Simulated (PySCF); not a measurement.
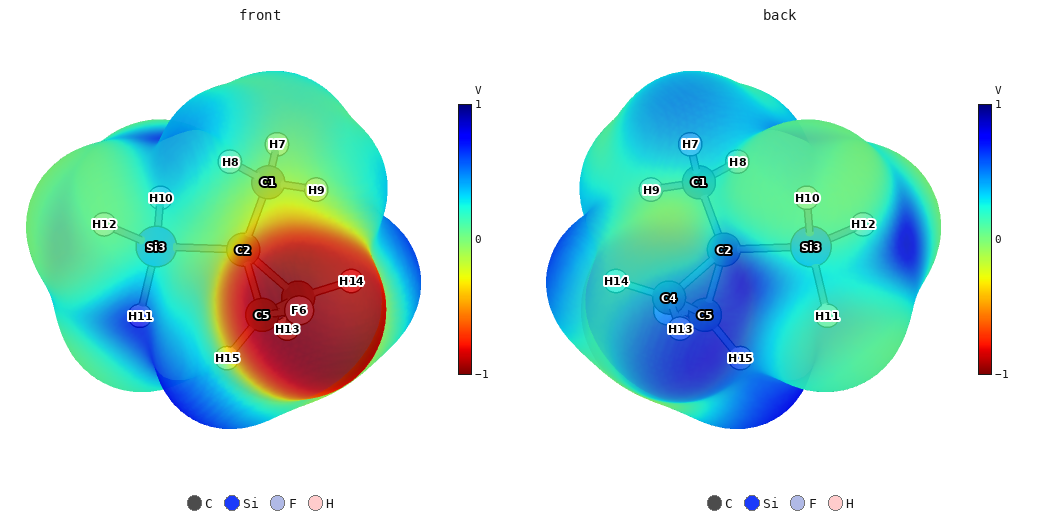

Figure 1: C₄H₉FSi. The molecular electrostatic potential painted on the density surface at 0.001 e/bohr³, seen from the front and from behind; red is negative and blue positive.

Geometry: GFN2-xTB.

All numbers below come from B3LYP/def2-SVPD, SCF density, gas phase (PySCF 2.14.0).

The calculation's input:

```
{"job": {"kind": "uv", "xc": "B3LYP", "basis": "def2-SVPD", "nstates": 8, "ntriplets": 3}, "charge": 0, "multiplicity": 1}
C     -1.305752     0.898433     0.195779
C     -0.064556     0.049991     0.025331
Si     1.399120     0.892739    -0.824607
C      0.214149    -0.968387     1.108436
C     -0.266196    -1.414631    -0.229254
F     -1.540149    -1.901412    -0.323029
H     -1.102762     1.733689     0.864094
H     -1.626258     1.298694    -0.764552
H     -2.125823     0.314481     0.609622
H      1.808192     2.039761    -0.012922
H      2.497871    -0.070234    -0.923108
H      0.985761     1.325298    -2.159595
H      1.233056    -1.190890     1.387605
H     -0.490246    -1.031816     1.925147
H      0.379180    -1.967727    -0.900858
```

Launched as:

```sh
OMP_NUM_THREADS=1 python probes_run.py task.json out
```

Which sites attract a positive test charge, and which a negative one?

A positive charge is drawn to the negative regions and a negative charge to the positive ones. The most negative region (about −0.9 V) lies over F6, the most positive (about +0.7 V) over Si3 and H15.

How polar is the molecule by this calculation?

Its dipole moment is 1.39 D.

The TDDFT B3LYP/def2-SVPD run behind this (15 atoms in its input) needed 57 s (wall time) on one thread of Arm Neoverse N1, with a peak memory of 0.8 GiB. The host was shared, so the time is rough.
